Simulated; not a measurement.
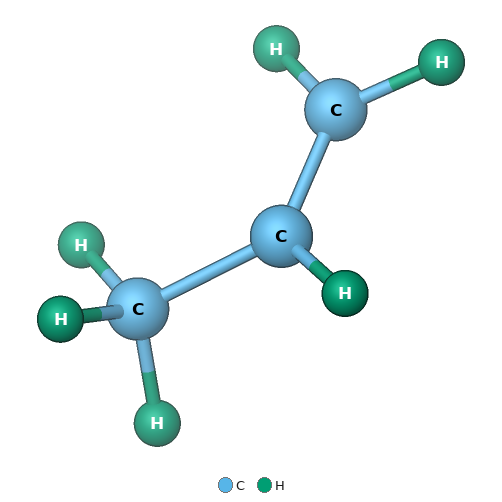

Atoms fade into the background with distance from the viewer. The computed structure is the end point of a PBE0-D4/def2-TZVP optimisation.

Question: Which symmetry elements does this geometry have?

Answer: It has 1 mirror plane, so the point group is Cs. The group has 2 operations. The geometry is achiral, and symmetry allows a dipole moment.

Run time: the PBE0-D4/def2-TZVP relaxation behind this (9 atoms in its input) took 5.5 s of wall time on 4 threads (processor not recorded). The program was a development build.
